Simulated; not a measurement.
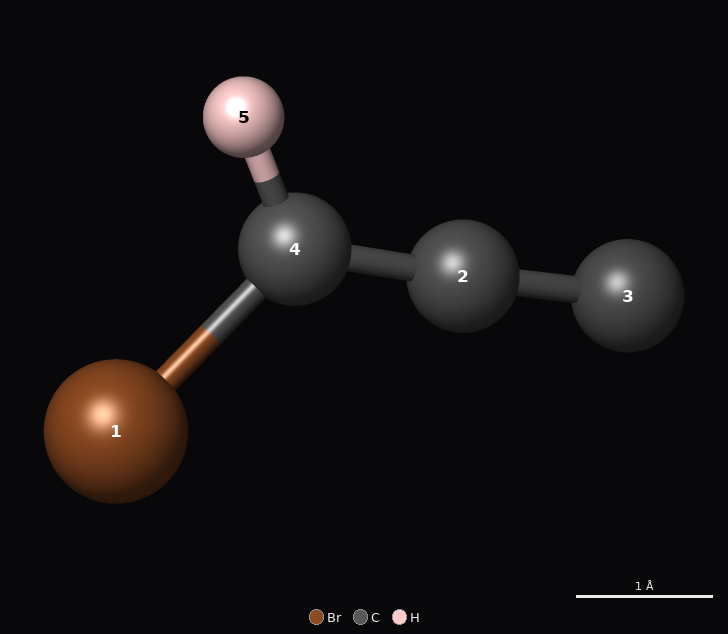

Numbered structure. The computed structure is the end point of a PBE-D4/def2-SVP optimisation. No frequency run is at hand to confirm it as a minimum.

Estimate the angles C3–C2–C4, Br1–C4–C2, Br1–C4–H5, C2–C4–H5.

| angle | degrees |
| --- | --- |
| C3–C2–C4 | 177.8 |
| Br1–C4–C2 | 124.1 |
| Br1–C4–H5 | 111.8 |
| C2–C4–H5 | 124.2 |

Time and hardware: the calculation behind this (5 atoms in its input) took 53 s of wall time on 2 threads of Intel Xeon Platinum 8259CL. The host was shared, and the program was a development build.
